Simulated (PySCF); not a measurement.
# SeS5 (cyclo-S-S-S-S-S-Se) at 5 levels

Aim: a comparison of 5 runs (HF/def2-SVP, TPSSh/STO-3G, PBE/cc-pVDZ, B3LYP/6-31G*, wB97X/aug-cc-pVDZ) of SeS5 (cyclo-S-S-S-S-S-Se). The job is set up through a Python script.

Program for the calculation: PySCF 2.14.0.

### Step 1. Starting point

SeS5 has 6 atoms, charge 0, and is taken as a singlet. Geometry: a GFN2-xTB relaxation, a rough one for these elements and not checked as a minimum.

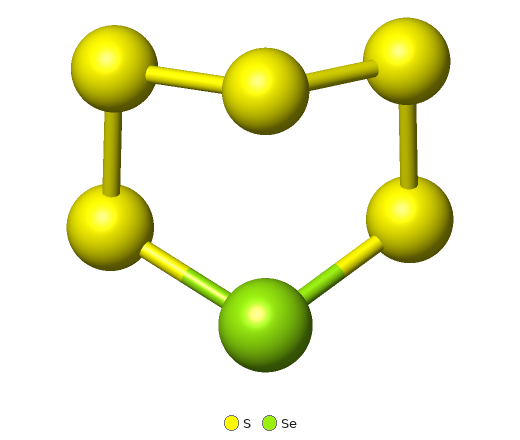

The structure, seen from a chosen angle (sulfur yellow, selenium green).

### Step 2. Energy and forces at HF/def2-SVP (run 1)

input.py reads:

```python
# cyclo-S-S-S-S-S-Se
import pyscf.grad
from pyscf import gto, scf

mol = gto.M(
    atom='''
S      1.902070    -0.210210    -0.708760
S      0.170400    -0.031520    -2.018210
S     -1.216050     0.833800    -0.809050
S     -1.877010    -0.561300     0.514300
S     -0.196470    -0.750310     1.887920
Se     1.217060     0.719540     1.133790
''',
    verbose=4,
    max_memory=1860,
    spin=0,
    basis='def2-svp',
)

calc0 = scf.RHF(mol)
calc0.conv_tol = 1e-10
calc0.kernel()
if not calc0.converged:
    calc0 = calc0.newton().run(calc0.mo_coeff, calc0.mo_occ)

energy = calc0.e_tot
print(f'total energy: {energy:.8f} hartree')
grad = calc0.Gradients().kernel()
calc0.analyze()
```

The run is started by

```console
OMP_NUM_THREADS=1 python input.py
```

Standard output:

```text
PySCF version 2.14.0

[... 89 lines left out ...]
MO #1   energy= -460.8616495808    occ= 2
[... 10 lines left out ...]
MO #12  energy= -9.02279681797304  occ= 2
[... 10 lines left out ...]
MO #23  energy= -6.70802027377212  occ= 2
[... 10 lines left out ...]
MO #34  energy= -6.69852621290521  occ= 2
[... 10 lines left out ...]
MO #45  energy= -0.748312498195621 occ= 2
[... 10 lines left out ...]
MO #56  energy= -0.349009491272556 occ= 2
[... 10 lines left out ...]
MO #67  energy= 0.504377555363723  occ= 0
[... 10 lines left out ...]
MO #78  energy= 0.695449738923205  occ= 0
[... 10 lines left out ...]
MO #89  energy= 0.879131881562775  occ= 0
[... 10 lines left out ...]
MO #100 energy= 1.0253178474336    occ= 0
[... 10 lines left out ...]
MO #111 energy= 1.31778764658484   occ= 0
[... 10 lines left out ...]
MO #122 energy= 3.79062091548436   occ= 0
[... 92 lines left out ...]
pop of  5 Se 1s           2.00000
pop of  5 Se 2s           1.99998
pop of  5 Se 3s           1.99986
pop of  5 Se 4s           1.80790
pop of  5 Se 5s           0.00297
pop of  5 Se 2px          1.99999
pop of  5 Se 2py          1.99999
pop of  5 Se 2pz          1.99999
pop of  5 Se 3px          1.99995
pop of  5 Se 3py          1.99994
pop of  5 Se 3pz          1.99993
pop of  5 Se 4px          1.44163
pop of  5 Se 4py          1.33264
pop of  5 Se 4pz          1.16191
pop of  5 Se 5px          0.00442
pop of  5 Se 5py          0.00243
pop of  5 Se 5pz          0.00613
pop of  5 Se 3dxy         1.99998
pop of  5 Se 3dyz         1.99998
pop of  5 Se 3dz^2        1.99998
pop of  5 Se 3dxz         1.99998
pop of  5 Se 3dx2-y2      1.99999
pop of  5 Se 4dxy         0.01249
pop of  5 Se 4dyz         0.01213
pop of  5 Se 4dz^2        0.00899
pop of  5 Se 4dxz         0.00744
pop of  5 Se 4dx2-y2      0.00465
pop of  5 Se 5dxy         0.00015
pop of  5 Se 5dyz         0.00016
pop of  5 Se 5dz^2        0.00013
pop of  5 Se 5dxz         0.00010
pop of  5 Se 5dx2-y2      0.00004
 ** Mulliken atomic charges  **
charge of    0S =     -0.09835
charge of    1S =     -0.02405
charge of    2S =      0.05071
charge of    3S =     -0.02416
charge of    4S =     -0.09830
charge of    5Se =      0.19415
Dipole moment(X, Y, Z, Debye):  0.13569,  0.77712,  0.27151
```

Wall time 44 s (1 thread of Intel Xeon at 2.50GHz (Skylake/Cascade Lake), shared host); peak memory 0.33 GiB.

### Step 3. Energy and gradient at TPSSh/STO-3G (run 2)

input.py reads:

```python
# cyclo-S-S-S-S-S-Se
import pyscf.grad
from pyscf import gto, dft

system = gto.Mole()
system.atom = [
    ('S', (1.902070, -0.210210, -0.708760)),
    ('S', (0.170400, -0.031520, -2.018210)),
    ('S', (-1.216050, 0.833800, -0.809050)),
    ('S', (-1.877010, -0.561300, 0.514300)),
    ('S', (-0.196470, -0.750310, 1.887920)),
    ('Se', (1.217060, 0.719540, 1.133790)),
]
system.verbose = 4
system.spin = 0
system.max_memory = 1860
system.basis = 'sto-3g'
system.charge = 0
system.build()

mf = dft.RKS(system, xc='tpssh')
mf.grids.level = 5
mf.conv_tol = 1e-10
mf.kernel()
if not mf.converged:
    mf = mf.newton().run(mf.mo_coeff, mf.mo_occ)

etot = mf.e_tot
print(f'total energy: {etot:.8f} hartree')
grad = mf.Gradients().kernel()
dip = mf.dip_moment()
pop, q = mf.mulliken_pop()
```

The run is started by

```console
OMP_NUM_THREADS=1 python input.py
```

Standard output:

```text
PySCF version 2.14.0

[... 71 lines left out ...]
converged SCF energy = -4343.91193343059
total energy: -4343.91193343 hartree
[... 13 lines left out ...]
Dipole moment(X, Y, Z, Debye): -0.44007, -0.22408, -0.40258
[... 31 lines left out ...]
pop of  3 S 2px           1.98362
pop of  3 S 2py           1.98959
pop of  3 S 2pz           1.98219
pop of  3 S 3px           1.29892
pop of  3 S 3py           1.56416
pop of  3 S 3pz           1.23983
pop of  4 S 1s            1.99995
pop of  4 S 2s            1.99781
pop of  4 S 3s            1.95185
pop of  4 S 2px           1.97889
pop of  4 S 2py           1.98836
pop of  4 S 2pz           1.98772
pop of  4 S 3px           1.10276
pop of  4 S 3py           1.50942
pop of  4 S 3pz           1.47550
pop of  5 Se 1s           2.00000
pop of  5 Se 2s           1.99973
pop of  5 Se 3s           1.99904
pop of  5 Se 4s           1.93409
pop of  5 Se 2px          1.99983
pop of  5 Se 2py          1.99979
pop of  5 Se 2pz          1.99975
pop of  5 Se 3px          1.99017
pop of  5 Se 3py          1.98775
pop of  5 Se 3pz          1.98537
pop of  5 Se 4px          1.50567
pop of  5 Se 4py          1.38697
pop of  5 Se 4pz          1.26456
pop of  5 Se 3dxy         1.99866
pop of  5 Se 3dyz         1.99886
pop of  5 Se 3dz^2        1.99902
pop of  5 Se 3dxz         1.99917
pop of  5 Se 3dx2-y2      1.99992
 ** Mulliken atomic charges  **
charge of    0S =      0.00770
charge of    1S =     -0.00210
charge of    2S =      0.03719
charge of    3S =     -0.00217
charge of    4S =      0.00773
charge of    5Se =     -0.04836
```

It took 1.7 min on 1 thread of Intel Xeon at 2.50GHz (Skylake/Cascade Lake), shared host; peak memory 0.63 GiB.

### Step 4. Energy and forces at PBE/cc-pVDZ (run 3)

run.py reads:

```python
# cyclo-S-S-S-S-S-Se
import pyscf.grad
from pyscf import gto, dft

molecule = gto.M(
    atom='''
S        1.902070      -0.210210      -0.708760
S        0.170400      -0.031520      -2.018210
S       -1.216050       0.833800      -0.809050
S       -1.877010      -0.561300       0.514300
S       -0.196470      -0.750310       1.887920
Se       1.217060       0.719540       1.133790
''',
    verbose=3,
    basis='cc-pvdz',
    spin=0,
    max_memory=1860,
)

myscf = dft.RKS(molecule)
myscf.xc = 'pbe'
myscf.conv_tol = 1e-10
myscf.grids.level = 5
myscf.kernel()
if not myscf.converged:
    myscf = myscf.newton().run(myscf.mo_coeff, myscf.mo_occ)

energy = myscf.e_tot
print('E = %.10f Eh' % energy)
grad = myscf.Gradients().kernel()
myscf.analyze()
```

The run is started by

```console
OMP_NUM_THREADS=1 python run.py
```

Standard output:

```text
converged SCF energy = -4391.33022460511
[... 17 lines left out ...]
MO #7   energy= -57.5066590336887  occ= 2
[... 9 lines left out ...]
MO #17  energy= -5.77381145939997  occ= 2
[... 9 lines left out ...]
MO #27  energy= -5.74178365980862  occ= 2
[... 9 lines left out ...]
MO #37  energy= -2.04541123728316  occ= 2
[... 9 lines left out ...]
MO #47  energy= -0.395424906360784 occ= 2
[... 9 lines left out ...]
MO #57  energy= -0.201246368216619 occ= 2
[... 9 lines left out ...]
MO #67  energy= 0.283758351725709  occ= 0
[... 9 lines left out ...]
MO #77  energy= 0.387163012102668  occ= 0
[... 9 lines left out ...]
MO #87  energy= 0.469402966601599  occ= 0
[... 9 lines left out ...]
MO #97  energy= 0.628656915954575  occ= 0
[... 9 lines left out ...]
MO #107 energy= 0.7918503962754    occ= 0
[... 9 lines left out ...]
MO #117 energy= 1.238391077744     occ= 0
[... 7 lines left out ...]
Dipole moment(X, Y, Z, Debye):  0.15337,  0.79693,  0.28931
```

Run time: 3 min. Hardware: 1 thread of Intel Xeon at 2.50GHz (Skylake/Cascade Lake), shared host; peak memory 1.2 GiB.

Run 4 isn't shown in full; the table further down has it.

### Step 5. Energy and gradient at wB97X/aug-cc-pVDZ (run 5)

run.py reads:

```python
from pyscf import gto, dft

molecule = gto.Mole()
molecule.atom = '''
S      3.594391    -0.397239    -1.339362
S      0.322009    -0.059564    -3.813864
S     -2.298001     1.575654    -1.528883
S     -3.547035    -1.060703     0.971886
S     -0.371274    -1.417880     3.567652
Se     2.299910     1.359734     2.142553
'''
molecule.verbose = 4
molecule.max_memory = 1860
molecule.spin = 0
molecule.unit = 'bohr'
molecule.basis = 'aug-cc-pvdz'
molecule.build()

ks = dft.RKS(molecule, xc='wb97x')
ks.grids.level = 5
ks.conv_tol = 1e-10
ks.kernel()
if not ks.converged:
    ks = ks.newton().run(ks.mo_coeff, ks.mo_occ)

e_final = ks.e_tot
print(f'total energy: {e_final:.8f} hartree')
grad = ks.nuc_grad_method().kernel()
dip = ks.dip_moment()
pop, q = ks.mulliken_pop()
```

The run is started by

```console
OMP_NUM_THREADS=1 python run.py
```

Standard output:

```text
PySCF version 2.14.0

[... 77 lines left out ...]
converged SCF energy = -4392.53154139177
total energy: -4392.53154139 hartree
[... 13 lines left out ...]
Dipole moment(X, Y, Z, Debye):  0.15820,  0.66114,  0.26532
[... 139 lines left out ...]
pop of  5 Se 4s           1.07899
pop of  5 Se 5s           0.76381
pop of  5 Se 6s          -0.03301
pop of  5 Se 2px          1.99997
pop of  5 Se 2py          1.99998
pop of  5 Se 2pz          1.99997
pop of  5 Se 3px          2.00386
pop of  5 Se 3py          2.00339
pop of  5 Se 3pz          2.00412
pop of  5 Se 4px          0.75007
pop of  5 Se 4py          0.70434
pop of  5 Se 4pz          0.63686
pop of  5 Se 5px          0.59272
pop of  5 Se 5py          0.51395
pop of  5 Se 5pz          0.43646
pop of  5 Se 6px          0.01866
pop of  5 Se 6py         -0.00102
pop of  5 Se 6pz          0.01102
pop of  5 Se 3dxy         1.98830
pop of  5 Se 3dyz         1.98816
pop of  5 Se 3dz^2        1.98799
pop of  5 Se 3dxz         1.98817
pop of  5 Se 3dx2-y2      1.98799
pop of  5 Se 4dxy         0.03965
pop of  5 Se 4dyz         0.04385
pop of  5 Se 4dz^2        0.03698
pop of  5 Se 4dxz         0.03690
pop of  5 Se 4dx2-y2      0.02746
pop of  5 Se 5dxy        -0.01150
pop of  5 Se 5dyz        -0.00309
pop of  5 Se 5dz^2       -0.00811
pop of  5 Se 5dxz        -0.00606
pop of  5 Se 5dx2-y2      0.01025
 ** Mulliken atomic charges  **
charge of    0S =     -0.17779
charge of    1S =      0.00495
charge of    2S =     -0.02298
charge of    3S =      0.00473
charge of    4S =     -0.17765
charge of    5Se =      0.36873
```

Wall time 15 min (1 thread of Intel Xeon at 2.50GHz (Skylake/Cascade Lake), shared host); peak memory 2.2 GiB.

### Step 6. Overview of the runs

```tsv
run	level	integration grid	Cartesian functions	energy (Eh)	dipole moment (D)	HOMO energy (eV)	LUMO energy (eV)	wall time
1	HF/def2-SVP	–	no	-4386.533688	0.83	-9.32	1.10	44 s
2	TPSSh/STO-3G	5	no	-4343.911933	0.64	-2.33	1.48	1.7 min
3	PBE/cc-pVDZ	5	no	-4391.330225	0.86	-5.48	-3.40	3 min
4	B3LYP/6-31G* (Cartesian functions)	5	yes	-4392.246066	0.94	-6.56	-2.95	3.8 min
5	wB97X/aug-cc-pVDZ	5	no	-4392.531541	0.73	-9.01	-0.72	15 min
```

### Step 7. Summary of results

| quantity | value |
| --- | --- |
| run 5: total energy | -4392.53154 Eh |
| run 5: dipole moment | 0.73 D |
| run 5: HOMO energy | -9.01 eV |
| run 5: LUMO energy | -0.72 eV |
| run 5: HOMO–LUMO gap | 8.29 eV |
| run 5: largest force on an atom | 0.547 eV/Å |

In words: The dipole moment runs from 0.64 D (TPSSh/STO-3G) to 0.94 D (B3LYP/6-31G*). The two ends differ in method and basis. The HOMO–LUMO gap runs from 2.08 eV (PBE/cc-pVDZ) to 10.42 eV (HF/def2-SVP). Totals of different functionals can't be ranked against each other. In run 2 the basis is minimal, so dipoles, gaps and forces are rough. All runs together took 25 min, the longest 15 min.
